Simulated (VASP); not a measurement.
# FeSb with PBEsol + U: from relaxation to properties, part 2 of 13

Wanted: the relaxed cell of FeSb and its properties. The start is a cell from a database of measured crystal structures.

VASP 6.6.1, plane waves and PAW; the level of theory is named at each step.

Still holding for the runs below: The k-mesh is coarse for a metal. A U on the itinerant d states of such a compound is hard to justify; it moves the bands at the Fermi level and favours large moments.

So far, largest spin moment in the PAW sphere (μB): step 2 (magnetic order: ferromagnetic) 3.21.

The database entry behind the starting cell differs from later determinations by our own check (0.1 to 0.3 % short, probably kX units), so it need not match the best structure at ambient conditions.

## Step 3: Magnetic order: antiferromagnetic within the cell

This step: PBEsol, DFT+U (Fe d 5 eV), spin-polarised from an antiferromagnetic start; plane waves and PAW (Fe, Sb) (VASP 6.6.1).

Next, a pattern with opposite moments.

The input, INCAR:

```
SYSTEM = FeSb
PREC = Accurate
ENCUT = 400
EDIFF = 1E-06
NELM = 100
ISMEAR = 0
SIGMA = 0.05
LREAL = .FALSE.
ALGO = Normal
GGA = PS
NBANDS = 21
ISPIN = 2
MAGMOM = 3 -3 0 0
LDAU = .TRUE.
LDAUTYPE = 2
LDAUL = 2 -1
LDAUU = 5 0
LDAUJ = 0 0
LDAUPRINT = 1
LASPH = .TRUE.
LMAXMIX = 4
LORBIT = 11
LWAVE = .FALSE.
LCHARG = .FALSE.
KPAR = 8
ISIF = 2
```

The input, POSCAR:

```
FeSb
1.0
    4.0600000000      0.0000000000      0.0000000000
   -2.0300000000      3.5160631394      0.0000000000
    0.0000000000      0.0000000000      5.1300000000
Fe Sb
2 2
Direct
    0.0000000000      0.0000000000      0.0000000000
    0.0000000000      0.0000000000      0.5000000000
    0.3333333333      0.6666666667      0.2500000000
    0.6666666667      0.3333333333      0.7500000000
```

The input, KPOINTS:

```
Automatic mesh
0
Gamma
6 6 5
0 0 0
```

The projector-augmented-wave data sets are Fe and Sb (PBE family, release 64).

Started as:

```
mpirun -np 8 vasp_std
```

Output:

```text
[banner, memory and clock lines left out]
running    8 mpi-ranks, on    1 nodes
 distrk:  each k-point on    1 cores,    8 groups
 distr:  one band on    1 cores,    1 groups

 POSCAR found type information on POSCAR FeSb
 POSCAR found :  2 types and       4 ions
 [... a notice as in an earlier step ...]

 [... a notice as in an earlier step ...]

 LDA part: xc-table for (Slater+PW92), standard interpolation
 POSCAR, INCAR and KPOINTS ok, starting setup
 FFT: planning ... GRIDC
 FFT: planning ... GRID_SOFT
 FFT: planning ... GRID
 WAVECAR not read
 entering main loop
       N       E                     dE             d eps       ncg     rms          rms(c)
DAV:   1     0.150284766852E+03    0.15028E+03   -0.89665E+03  1764   0.978E+02
DAV:   2    -0.111316954838E+02   -0.16142E+03   -0.15567E+03  1764   0.247E+02
DAV:   3    -0.199288767867E+02   -0.87972E+01   -0.84997E+01  2170   0.744E+01
DAV:   4    -0.201549441701E+02   -0.22607E+00   -0.22511E+00  2119   0.112E+01
DAV:   5    -0.201624275879E+02   -0.74834E-02   -0.74820E-02  2394   0.223E+00    0.189E+01
DAV:   6    -0.206051318016E+02   -0.44270E+00   -0.34951E+01  2057   0.120E+02    0.221E+01
DAV:   7    -0.187839599894E+02    0.18212E+01   -0.15031E+01  2033   0.655E+01    0.729E+00
DAV:   8    -0.190820898177E+02   -0.29813E+00   -0.11591E+00  2440   0.877E+00    0.338E+00
DAV:   9    -0.192379995190E+02   -0.15591E+00   -0.34298E-01  2631   0.442E+00    0.114E+00
DAV:  10    -0.192912122642E+02   -0.53213E-01   -0.70963E-02  2761   0.300E+00    0.607E-01
DAV:  11    -0.193079319840E+02   -0.16720E-01   -0.28097E-02  2487   0.174E+00    0.384E-01
DAV:  12    -0.193160948407E+02   -0.81629E-02   -0.22089E-02  2677   0.185E+00    0.178E-01
DAV:  13    -0.193185221257E+02   -0.24273E-02   -0.98972E-03  2631   0.658E-01    0.118E-01
DAV:  14    -0.193192356653E+02   -0.71354E-03   -0.16400E-03  2612   0.276E-01    0.102E-01
DAV:  15    -0.193200860683E+02   -0.85040E-03   -0.30287E-03  2668   0.338E-01    0.809E-02
DAV:  16    -0.193210769020E+02   -0.99083E-03   -0.56647E-03  2811   0.447E-01    0.814E-02
DAV:  17    -0.193213628011E+02   -0.28590E-03   -0.48304E-04  2727   0.132E-01    0.871E-02
DAV:  18    -0.193200031554E+02    0.13596E-02   -0.10015E-02  2811   0.684E-01    0.103E-01
DAV:  19    -0.193185847772E+02    0.14184E-02   -0.92404E-03  2765   0.624E-01    0.149E-01
DAV:  20    -0.193226277588E+02   -0.40430E-02   -0.94085E-02  2762   0.198E+00    0.161E-01
DAV:  21    -0.193265722545E+02   -0.39445E-02   -0.63998E-02  2763   0.165E+00    0.119E-01
DAV:  22    -0.193270203824E+02   -0.44813E-03   -0.10921E-03  1804   0.249E-01    0.990E-02
DAV:  23    -0.193272413204E+02   -0.22094E-03   -0.53848E-04  2964   0.196E-01    0.115E-01
DAV:  24    -0.193277593551E+02   -0.51803E-03   -0.14828E-02  2728   0.855E-01    0.174E-01
DAV:  25    -0.193280116148E+02   -0.25226E-03   -0.11261E-03  2838   0.380E-01    0.130E-01
DAV:  26    -0.193280187341E+02   -0.71193E-05   -0.54556E-04  2981   0.275E-01    0.116E-01
DAV:  27    -0.193281559561E+02   -0.13722E-03   -0.80455E-04  2968   0.260E-01    0.120E-01
DAV:  28    -0.193282553590E+02   -0.99403E-04   -0.46414E-03  2827   0.499E-01    0.119E-01
DAV:  29    -0.193284204222E+02   -0.16506E-03   -0.17807E-03  2785   0.298E-01    0.123E-01
DAV:  30    -0.193281168525E+02    0.30357E-03   -0.90918E-03  2735   0.728E-01    0.798E-02
[...]
DAV:  44    -0.193281420434E+02   -0.21801E-04   -0.28984E-05  2381   0.434E-02    0.505E-02
DAV:  45    -0.193281538523E+02   -0.11809E-04   -0.11795E-05  1603   0.283E-02    0.526E-02
DAV:  46    -0.193281578983E+02   -0.40460E-05   -0.28071E-06  1291   0.118E-02    0.527E-02
DAV:  47    -0.193281564366E+02    0.14616E-05   -0.24339E-07   887   0.656E-03    0.523E-02
DAV:  48    -0.193281659748E+02   -0.95381E-05   -0.55794E-06  1125   0.179E-02    0.481E-02
DAV:  49    -0.193281488367E+02    0.17138E-04   -0.21088E-05  1730   0.455E-02    0.381E-02
DAV:  50    -0.193281455133E+02    0.33234E-05   -0.31816E-06  1335   0.172E-02    0.343E-02
DAV:  51    -0.193281505480E+02   -0.50347E-05   -0.28124E-06   882   0.268E-02    0.324E-02
DAV:  52    -0.193281673086E+02   -0.16761E-04   -0.21018E-05  2125   0.337E-02    0.291E-02
DAV:  53    -0.193281801112E+02   -0.12803E-04   -0.15707E-05  2050   0.271E-02    0.267E-02
DAV:  54    -0.193281749010E+02    0.52102E-05   -0.22762E-06   978   0.160E-02    0.275E-02
DAV:  55    -0.193281749958E+02   -0.94862E-07   -0.29373E-07   882   0.536E-03
   1 F= -.19328175E+02 E0= -.19326296E+02  d E =-.375720E-02  mag=    -0.0000
```

Run time: 26 s. Hardware: 8 MPI ranks of Intel Xeon 6975P-C (Granite Rapids), shared host; peak memory 1.9 GiB.

From OUTCAR (step 3):

```text
 Found     21 irreducible k-points:

   k-points           NKPTS =     21   k-points in BZ     NKDIM =     21   number of bands    NBANDS=     21

   NELECT =      26.0000    total number of electrons

atom =   1  type =  1  l = 2

 onsite density matrix

spin component  1

  0.9310 -0.0000  0.0000  0.0026  0.0000
 -0.0000  0.9417  0.0000 -0.0000  0.0026
  0.0000  0.0000  0.9010 -0.0000  0.0000
  0.0026 -0.0000 -0.0000  0.9417 -0.0000
  0.0000  0.0026  0.0000 -0.0000  0.9310

spin component  2

  0.2981  0.0000 -0.0000 -0.2074  0.0000
  0.0000  0.1988 -0.0000 -0.0000 -0.2074
 -0.0000 -0.0000  0.7433  0.0000  0.0000
 -0.2074 -0.0000  0.0000  0.1988  0.0000
  0.0000 -0.2074  0.0000  0.0000  0.2981

 occupancies and eigenvectors

  o =  0.0352  v =  0.0000  0.0000  0.0000  0.0000  0.0000  0.6194  0.0008 -0.0000  0.7851  0.0006      0.0000  0.0000  0.0000  0.0000  0.0000  0.0000  0.0000  0.0000  0.0000  0.0000
  o =  0.0352  v =  0.0000  0.0000  0.0000  0.0000  0.0000 -0.0006  0.7851 -0.0000 -0.0008  0.6194      0.0000  0.0000  0.0000  0.0000  0.0000  0.0000  0.0000  0.0000  0.0000  0.0000
  o =  0.4617  v =  0.0000  0.0000  0.0000  0.0000  0.0000  0.7851 -0.0001 -0.0000 -0.6194  0.0001      0.0000  0.0000  0.0000  0.0000  0.0000  0.0000  0.0000  0.0000  0.0000  0.0000
  o =  0.4617  v =  0.0000  0.0000  0.0000  0.0000  0.0000 -0.0001 -0.6194 -0.0000  0.0001  0.7851      0.0000  0.0000  0.0000  0.0000  0.0000  0.0000  0.0000  0.0000  0.0000  0.0000
  o =  0.7433  v =  0.0000  0.0000  0.0000  0.0000  0.0000  0.0000  0.0000 -1.0000 -0.0000 -0.0000      0.0000  0.0000  0.0000  0.0000  0.0000  0.0000  0.0000  0.0000  0.0000  0.0000
  o =  0.9010  v =  0.0000 -0.0000 -1.0000 -0.0000  0.0000  0.0000  0.0000  0.0000  0.0000  0.0000      0.0000  0.0000  0.0000  0.0000  0.0000  0.0000  0.0000  0.0000  0.0000  0.0000
  o =  0.9304  v =  0.9741  0.0001 -0.0000 -0.2262 -0.0004  0.0000  0.0000  0.0000  0.0000  0.0000      0.0000  0.0000  0.0000  0.0000  0.0000  0.0000  0.0000  0.0000  0.0000  0.0000
  o =  0.9304  v = -0.0004  0.2262 -0.0000  0.0001 -0.9741  0.0000  0.0000  0.0000  0.0000  0.0000      0.0000  0.0000  0.0000  0.0000  0.0000  0.0000  0.0000  0.0000  0.0000  0.0000
  o =  0.9423  v =  0.2262  0.0000  0.0000  0.9741  0.0000  0.0000  0.0000  0.0000  0.0000  0.0000      0.0000  0.0000  0.0000  0.0000  0.0000  0.0000  0.0000  0.0000  0.0000  0.0000
  o =  0.9423  v =  0.0000 -0.9741 -0.0000  0.0000 -0.2262  0.0000  0.0000  0.0000  0.0000  0.0000      0.0000  0.0000  0.0000  0.0000  0.0000  0.0000  0.0000  0.0000  0.0000  0.0000

atom =   2  type =  1  l = 2

 onsite density matrix

spin component  1

  0.2981  0.0000  0.0000  0.2074  0.0000
  0.0000  0.1988  0.0000 -0.0000  0.2074
  0.0000  0.0000  0.7433  0.0000  0.0000
  0.2074 -0.0000  0.0000  0.1988 -0.0000
  0.0000  0.2074  0.0000 -0.0000  0.2981

spin component  2

  0.9310  0.0000  0.0000 -0.0026  0.0000
  0.0000  0.9417 -0.0000 -0.0000 -0.0026
  0.0000 -0.0000  0.9010  0.0000  0.0000
 -0.0026 -0.0000  0.0000  0.9417  0.0000
  0.0000 -0.0026  0.0000  0.0000  0.9310

 occupancies and eigenvectors

  o =  0.0352  v = -0.6194  0.0011  0.0000  0.7851 -0.0008  0.0000  0.0000  0.0000  0.0000  0.0000      0.0000  0.0000  0.0000  0.0000  0.0000  0.0000  0.0000  0.0000  0.0000  0.0000
  o =  0.0352  v =  0.0008  0.7851  0.0000 -0.0011 -0.6194  0.0000  0.0000  0.0000  0.0000  0.0000      0.0000  0.0000  0.0000  0.0000  0.0000  0.0000  0.0000  0.0000  0.0000  0.0000
  o =  0.4617  v =  0.7851  0.0001 -0.0000  0.6194  0.0001  0.0000  0.0000  0.0000  0.0000  0.0000      0.0000  0.0000  0.0000  0.0000  0.0000  0.0000  0.0000  0.0000  0.0000  0.0000
  o =  0.4617  v =  0.0001 -0.6194  0.0000  0.0001 -0.7851  0.0000  0.0000  0.0000  0.0000  0.0000      0.0000  0.0000  0.0000  0.0000  0.0000  0.0000  0.0000  0.0000  0.0000  0.0000
  o =  0.7433  v =  0.0000  0.0000  1.0000  0.0000  0.0000  0.0000  0.0000  0.0000  0.0000  0.0000      0.0000  0.0000  0.0000  0.0000  0.0000  0.0000  0.0000  0.0000  0.0000  0.0000
  o =  0.9010  v =  0.0000  0.0000  0.0000  0.0000  0.0000 -0.0000 -0.0000  1.0000 -0.0000 -0.0000      0.0000  0.0000  0.0000  0.0000  0.0000  0.0000  0.0000  0.0000  0.0000  0.0000
  o =  0.9304  v =  0.0000  0.0000  0.0000  0.0000  0.0000  0.9741 -0.0001 -0.0000  0.2262 -0.0003      0.0000  0.0000  0.0000  0.0000  0.0000  0.0000  0.0000  0.0000  0.0000  0.0000
  o =  0.9304  v =  0.0000  0.0000  0.0000  0.0000  0.0000 -0.0003 -0.2262 -0.0000 -0.0001 -0.9741      0.0000  0.0000  0.0000  0.0000  0.0000  0.0000  0.0000  0.0000  0.0000  0.0000
  o =  0.9423  v =  0.0000  0.0000  0.0000  0.0000  0.0000 -0.2262  0.0000  0.0000  0.9741 -0.0000      0.0000  0.0000  0.0000  0.0000  0.0000  0.0000  0.0000  0.0000  0.0000  0.0000
  o =  0.9423  v =  0.0000  0.0000  0.0000  0.0000  0.0000  0.0000  0.9741 -0.0000 -0.0000 -0.2262      0.0000  0.0000  0.0000  0.0000  0.0000  0.0000  0.0000  0.0000  0.0000  0.0000

 E-fermi :   8.2141

 spin component 1
 k-point     1 :       0.0000    0.0000    0.0000
  band No.  band energies     occupation
    ...
      6       3.1874      1.00000
      7       3.1874      1.00000
      8       3.8753      1.00000
      9       6.5651      1.00000
     10       6.5651      1.00000
     11       8.3778      0.00000
     12       8.5913      0.00000
     13       8.5913      0.00000
     14      10.1916      0.00000
     15      10.1916      0.00000
    ...

 k-point     2 :       0.1667    0.0000    0.0000
  band No.  band energies     occupation
    ...
      8       3.8395      1.00000
      9       5.6835      1.00000
     10       6.3485      1.00000
     11       7.1550      1.00000
     12       7.9702      1.00000
     13       8.3033      0.00582
     14       9.8461      0.00000
     15      10.1836      0.00000
     16      10.5408      0.00000
     17      11.5846      0.00000
    ...

 k-point     3 :       0.3333    0.0000    0.0000
  band No.  band energies     occupation
    ...
      9       4.6300      1.00000
     10       5.6952      1.00000
     11       6.0741      1.00000
     12       7.5824      1.00000
     13       7.6111      1.00000
     14       8.5203      0.00000
     15       9.8578      0.00000
     16      10.3016      0.00000
     17      10.5342      0.00000
     18      12.5711      0.00000
    ...

 k-point     4 :       0.5000   -0.0000    0.0000
  band No.  band energies     occupation
    ...
     10       5.2900      1.00000
     11       5.3804      1.00000
     12       6.3246      1.00000
     13       7.5218      1.00000
     14       8.0627      0.99999
     15       9.6373      0.00000
     16      10.1330      0.00000
     17      10.1976      0.00000
     18      12.9537      0.00000
     19      12.9739      0.00000
    ...

  Total        3.3024125      3.3024125      3.4825561      0.0000000     -0.0000000      0.0000000
  in kB       72.2506628     72.2506628     76.1918708      0.0000000     -0.0000000      0.0000000
  external PRESSURE =      73.5643988 kB  Pullay stress =       0.0000000 kB

 POSITION                                       TOTAL-FORCE (eV/Angst)
 -----------------------------------------------------------------------------------
      0.00000      0.00000      0.00000         0.000000      0.000000      0.000000
      0.00000      0.00000      2.56500         0.000000      0.000000      0.000000
     -0.00000      2.34404      1.28250         0.000000     -0.000000     -0.000000
      2.03000      1.17202      3.84750        -0.000000      0.000000      0.000000
 -----------------------------------------------------------------------------------
    total drift:                                0.000000      0.000000      0.000000

  FREE ENERGIE OF THE ION-ELECTRON SYSTEM (eV)
  ---------------------------------------------------
  free  energy   TOTEN  =       -19.3281749958 eV

  energy  without entropy=      -19.3244177919  energy(sigma->0) =      -19.32629639

 total charge
# of ion       s       p       d       tot
------------------------------------------
    1        0.409   0.466   6.356   7.231
    2        0.409   0.466   6.356   7.231
    3        1.140   1.307   0.059   2.506
    4        1.140   1.307   0.059   2.506
--------------------------------------------------
tot          3.098   3.546  12.830  19.474

 magnetization (x)
# of ion       s       p       d       tot
------------------------------------------
    1        0.025   0.039   2.905   2.968
    2       -0.025  -0.039  -2.905  -2.968
    3        0.000   0.000   0.000   0.000
    4        0.000   0.000   0.000   0.000
--------------------------------------------------
tot         -0.000   0.000  -0.000  -0.000

[... 8 parts as in an earlier step ...]

[... 4 further parts left out ...]
```

At this level the cell is under a pressure of 7.4 GPa, so at these settings it is away from equilibrium.

Numbers from this step:

- SCF cycles: 55
- bands: 21
- free energy (TOTEN): -19.33 eV
- energy at zero smearing: -19.33 eV
- Fermi energy: 8.214 eV
- pressure: 7.356 GPa

Spin moment in the PAW sphere by atom:

| atom | spin moment in the PAW sphere (μB) |
| --- | --- |
| Fe1 | 2.97 |
| Fe2 | -2.97 |
| Sb3 | 0.00 |
| Sb4 | 0.00 |

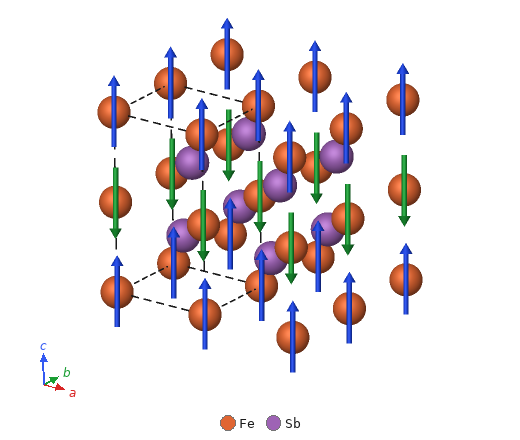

Spin moment in the PAW sphere as arrows, the longest 2.97 μB. Up and down stand for the sign. Arrows give size and sign along the axis of quantisation, drawn up and down the page. The two directions have two colours. 2×2×1 cells are drawn. Some periodic images of atoms are drawn too.

The energy lies +62.5 meV an atom from the first pattern. The run ends antiferromagnetic with a largest moment of 2.97 μB, and the mesh shows no gap.

(Continued in part 3 of 13.)

[Lines on the potential files, build, host, timing and source positions are cut from VASP's logs without a mark.]

[Logs are printed without paths, hosts, clocks, repeated set-up lines and the standing remarks that a program may print on its own settings, such as how far it seeks lower states.]

[Hosts, paths, dates, database ids (printed as entryN), source tags and the programs' standing remarks are cut or masked in the printed files.]

[A measured line is paired with the nearest computed mode of its activity, which favours agreement.]

[In band tables of VASP the shares of atoms and orbitals are scaled to a sum of 1 inside the atoms' spheres.]
